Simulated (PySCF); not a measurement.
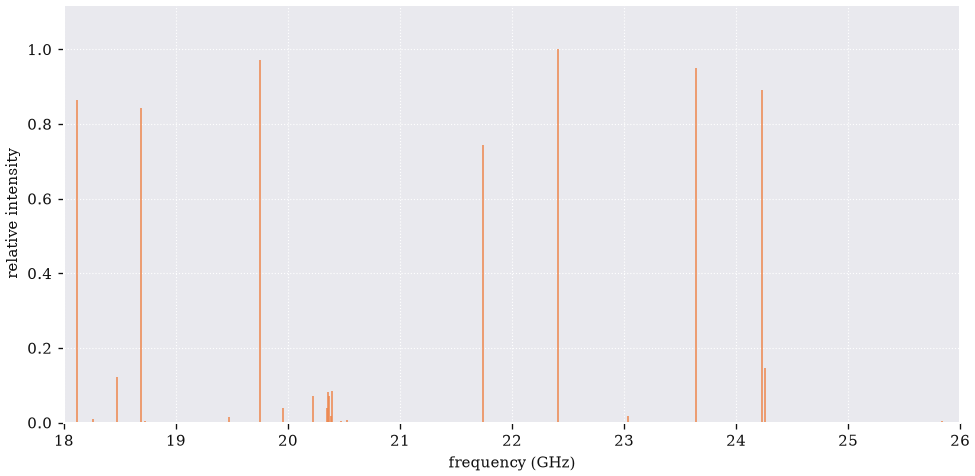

Simulated rotational absorption lines between 18 and 26 GHz at 1.5 K: rigid rotor with the equilibrium constants and dipole of one optimised conformer (PBE0-D3(BJ)/def2-SVP, PySCF), commonest isotopes; no centrifugal distortion, hyperfine structure, internal rotation or nuclear-spin weights; lines within 1 MHz of each other are summed.

Which molecule gives this spectrum?
A. C₃H₄FN, SMILES C[C@@H](F)C#N
B. C₂H₂Cl₄, SMILES ClC(Cl)C(Cl)Cl
C. C₄H₁₀S (diethyl sulfide), SMILES CCSCC
D. C₃H₆F₂ (2,2-difluoropropane), SMILES CC(C)(F)F

Answer. Option C. Rotational constants A, B, C = 5.324, 2.648, 2.145 GHz, |μa|, |μb|, |μc| = 0.01, 1.63, 0.00 D.

Caveats: coarse grid, loose stop and no frequency check, small forces are noise and the end may be a saddle.

Timing: 4 timed runs behind this (PBE0-D3(BJ)/def2-SVP geometry optimisation; inputs of 8 to 15 atoms) needed 16 to 41 s of wall time each, on one thread of Arm Neoverse V1. The hosts were shared with other jobs, which can slow a run.
